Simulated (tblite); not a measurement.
## CH$_{6}$B$_{2}$OSi: frequency calculation

The run: frequency calculation of CH$_{6}$B$_{2}$OSi, SMILES C[Si]1(O)BB1. Method and program: GFN2-xTB, R-SCC (tblite 0.8.0).

The geometry was optimised with GFN2-xTB.

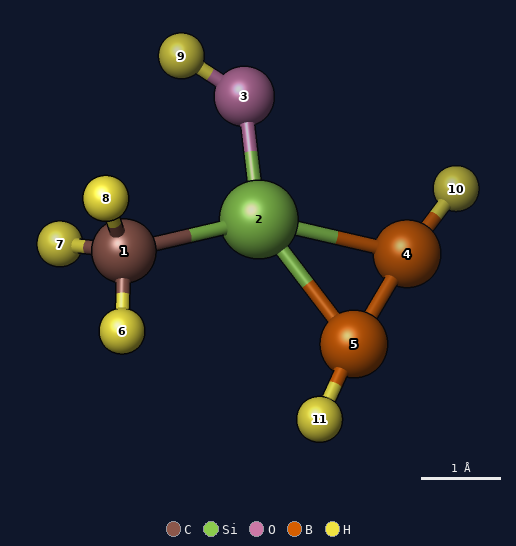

The structure as given in the input (ball-and-stick view, seen at a tilt; atoms are numbered from 1 in the order of the input).

Input (run.py):
```python
# GFN2-xTB harmonic vibrations with ASE
import json
import numpy as np
from ase.io import read
from tblite.ase import TBLite
from ase.units import kcal, mol as mol_
from ase.units import Debye
from ase.vibrations import Infrared
from ase.thermochemistry import IdealGasThermo

atoms = read("start.xyz")
start = atoms.get_positions()

atoms.calc = TBLite(method="GFN2-xTB", multiplicity=1, accuracy=0.1, verbosity=0)
print(f"Potential energy: {atoms.get_potential_energy() / (kcal / mol_):.6f} kcal/mol")
print(f"Dipole: {np.linalg.norm(atoms.get_dipole_moment()) / Debye:.4f} D")
for a, q in zip(atoms, atoms.get_charges()):
    print(f"{a.symbol}{a.index + 1} {q:+.4f}")
vib = Infrared(atoms, delta=0.01, nfree=2)
vib.run()
vib.summary()
nvib = 3 * len(atoms) - 6
keep = np.sort(np.argsort(np.abs(vib.get_energies()))[-nvib:])  # drop translations and rotations, keep imaginary modes
hnu = vib.get_energies()[keep]
thermo = IdealGasThermo(vib_energies=hnu, potentialenergy=atoms.get_potential_energy(), atoms=atoms, geometry="nonlinear",
                        symmetrynumber=1, spin=0.0, ignore_imag_modes=True)
G = thermo.get_gibbs_energy(temperature=700.0, pressure=101325.0)
H, S = thermo.get_enthalpy(700.0, verbose=False), thermo.get_entropy(700.0, 101325.0, verbose=False)
json.dump(dict(energy=atoms.get_potential_energy(), forces=atoms.get_forces().tolist(), dipole=atoms.get_dipole_moment().tolist(), charges=atoms.get_charges().tolist(),
               symbols=atoms.get_chemical_symbols(), start=start.tolist(), final=atoms.positions.tolist(), hnu=[[e.real, e.imag] for e in hnu], G=G, H=H, S=S, zpe=thermo.get_ZPE_correction(), intensities=vib.intensities[keep].tolist()), open("results.json", "w"))
```

File start.xyz:
```
11

C     -1.461027    -0.562650     0.304742
Si     0.214266     0.277564    -0.121332
O     -0.243833     1.768885    -0.666291
B      2.204905     0.337226    -0.254299
B      1.720375    -0.965760     0.252872
H     -1.307927    -1.569661     0.677016
H     -2.111715    -0.634993    -0.566130
H     -2.005269    -0.013623     1.072454
H     -1.149186     2.067987    -0.713455
H      2.693960     1.314794    -0.647819
H      1.445450    -2.019768     0.662244
```

Machine: 1 thread of Intel Xeon (Granite Rapids), 64 GiB of memory available, shared host.

Command:
```bash
python run.py
```

What the program printed:
```
Potential energy: -8412.998687 kcal/mol
Dipole: 3.7973 D
C1 -0.2152
Si2 +0.5224
O3 -0.5028
B4 +0.0328
B5 +0.0208
H6 +0.0164
H7 +0.0172
H8 +0.0169
H9 +0.2963
H10 -0.0980
H11 -0.1068
-------------------------------------
 Mode    Frequency        Intensity
  #    meV     cm^-1   (D/Å)^2 amu^-1
-------------------------------------
  0    1.1i      9.0i     0.0070
  1    0.8i      6.1i     0.0631
  2    0.6i      5.0i     0.1088
  3    0.0       0.0      0.0000
  4    0.0       0.1      0.0000
  5    0.0       0.1      0.0000
  6    7.0      56.6      0.0312
  7   12.9     104.0      0.0028
  8   15.9     128.5      0.0043
  9   26.8     216.2      0.0435
 10   29.1     234.6      3.4600
 11   30.3     244.3      0.3160
 12   43.6     351.4      0.6922
 13   59.5     480.0      0.0548
 14   66.1     533.2      0.0309
 15   81.7     658.6      1.1312
 16   87.0     701.3      0.3882
 17   88.3     711.8      2.2144
 18   95.7     771.9      5.3816
 19   96.3     776.9      0.9985
 20   99.7     804.0      1.9854
 21   99.8     804.6      0.7316
 22  108.7     877.1      3.5858
 23  170.2    1373.0      0.0897
 24  175.8    1418.3      0.1573
 25  185.3    1494.4      0.0162
 26  186.3    1502.4      0.0064
 27  332.0    2678.0      4.9063
 28  337.9    2725.4      2.5130
 29  371.4    2995.2      0.9568
 30  371.7    2998.0      0.6140
 31  379.6    3061.3      0.4463
 32  451.0    3637.6      0.2520
-------------------------------------
Zero-point energy: 2.005 eV
Static dipole moment: 3.797 D
Maximum force on atom in `equilibrium`: 0.0041 eV/Å

Enthalpy components at T = 700.00 K:
===============================
Enthalpy components at T = 700.00 K:
===============================
E_pot               -364.822 eV
E_ZPE                  2.005 eV
Cv_trans (0->T)        0.090 eV
Cv_rot (0->T)          0.090 eV
Cv_vib (0->T)          0.658 eV
-------------------------------
U                   -361.978 eV
===============================
(C_v -> C_p)           0.060 eV
-------------------------------
H                   -361.918 eV
===============================

Entropy components at T = 700.00 K and P = 101325.0 Pa:
=================================================
{"":15s}{"S":13s}     {"T*S:13s}
S_trans (1 bar)    0.0018844 eV/K        1.319 eV
S_rot              0.0012450 eV/K        0.872 eV
S_elec             0.0000000 eV/K        0.000 eV
S_vib              0.0019650 eV/K        1.375 eV
S (1 bar -> P)    -0.0000011 eV/K       -0.001 eV
-------------------------------------------------
S                  0.0050933 eV/K        3.565 eV
=================================================

Free energy components at T = 700.00 K and P = 101325.0 Pa:
=======================
    H       -361.918 eV
 -T*S         -3.565 eV
-----------------------
    G       -365.483 eV
=======================
```

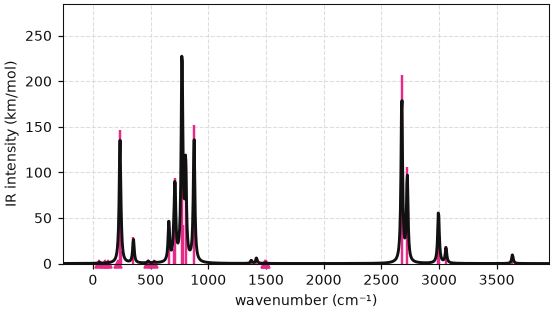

Harmonic infrared spectrum, unscaled: sticks (degenerate modes added up, dark ones marked on the axis) with a Lorentzian envelope of 16 cm⁻¹ full width, scaled to the tallest stick. 27 modes from 57 to 3638 cm⁻¹, none imaginary. The strongest line is at 772 cm⁻¹ (227 km/mol).

Results in brief:

```tsv
quantity	value
outcome	converged
total energy	−13.406967 hartree
largest force	0.004 eV/Å
zero-point energy	0.073673 hartree
dipole moment	3.80 D
wavenumbers, lowest and highest	57 and 3638 cm⁻¹
wall time	1 s
peak memory	0.12 GiB
```
